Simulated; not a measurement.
# AlF2H: what the fields show

```yaml
atoms:
  - { symbol: F, position_ang: [-0.0190, -0.9883, 1.2925] }
  - { symbol: Al, position_ang: [0.0391, 0.0049, -0.0098] }
  - { symbol: F, position_ang: [-1.2121, -0.0408, -1.0672] }
  - { symbol: H, position_ang: [1.2476, 0.9639, -0.2358] }
```

Geometry: PBE0-D4/def2-TZVP.

The calculation used RKS PBE0-D4/def2-TZVPP.

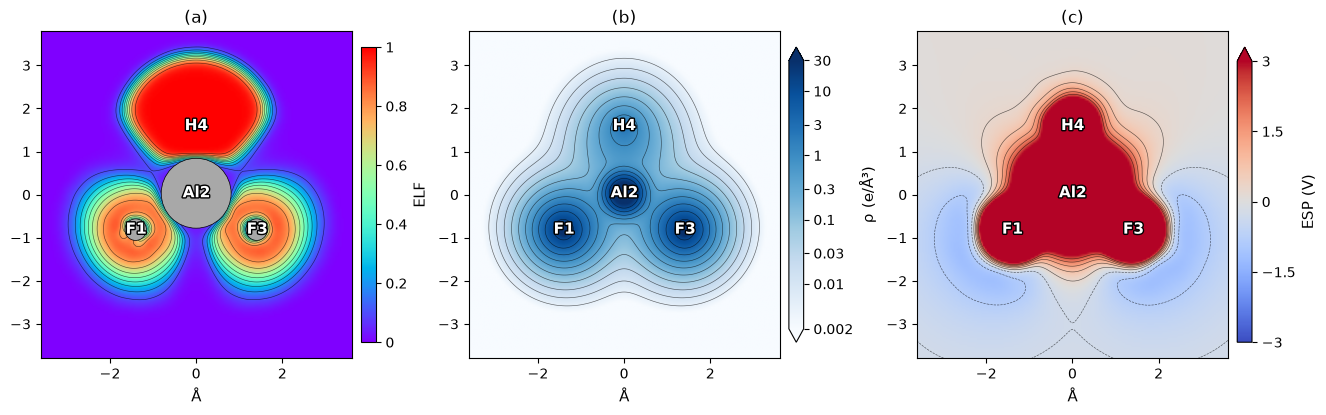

Figure 1. (a) electron localisation function; (b) total electron density; (c) molecular electrostatic potential on the molecular plane. Grey discs cover the atomic cores in the ELF map.

Question: What does the map show?

Answer:
- The section cuts through F, Al and H sites.
- Al–F (1.64 Å): ρ at the midpoint is about 0.94 e/Å³; the ELF peaks at about 0.85 in the valence shell of F, 0.6 Å from its nucleus, and is about 0.35 at the midpoint.
- Al–H (1.56 Å): the density is about 0.6 e/Å³ at the midpoint; the ELF climbs to about 1 towards the hydrogen.
- The ELF also peaks beside F1 and F3, away from the bonds: lone-pair regions.
- In this plane, outside the dense part of the molecule, the potential is most negative (−1.2 V) near F1 and F3.

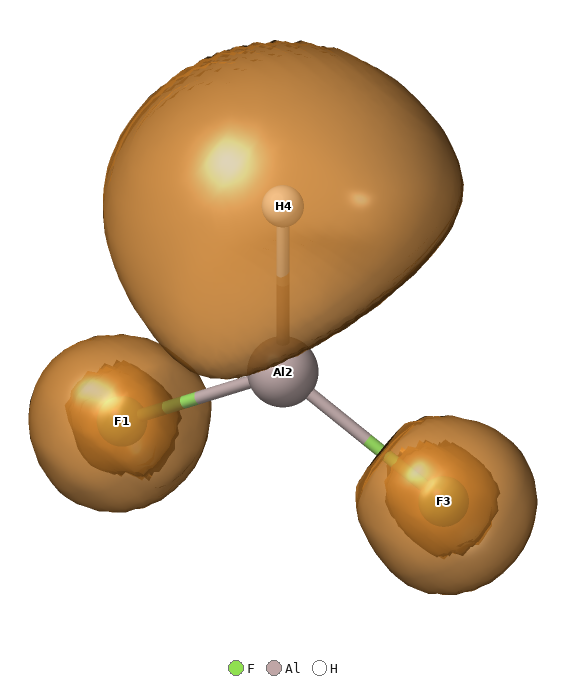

Figure 2. Isosurface of the ELF at 0.8 (orange), seen at an oblique angle. Only the valence region is drawn (cores and ρ < 0.01 e/Å³ removed).

Question: Describe the localisation domains.

Answer: At this value the surface marks out one region around a hydrogen nucleus and two regions wrapped around F (the valence shell of each).

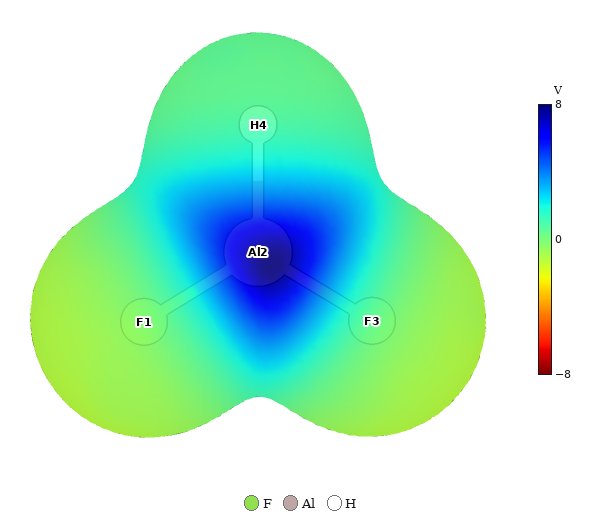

Figure 3. The electrostatic potential painted on the density surface at 0.004 e/bohr³, seen across its widest extent; red is negative and blue positive.

Question: Describe the electrostatic potential map.

Answer: The most negative region (about −1.2 V) lies over F1 and F3, the most positive (about +7.7 V) over Al2.

Time and hardware: the PBE0-D4/def2-TZVPP single point behind this (4 atoms in its input) took 1.6 s (wall time) on 2 threads (processor not recorded). The command was `dft run in.yaml --threads 2 --pin off --events-out ev --progress --plain --max-ram 32768MiB --backend cpu`. The program was a development build.
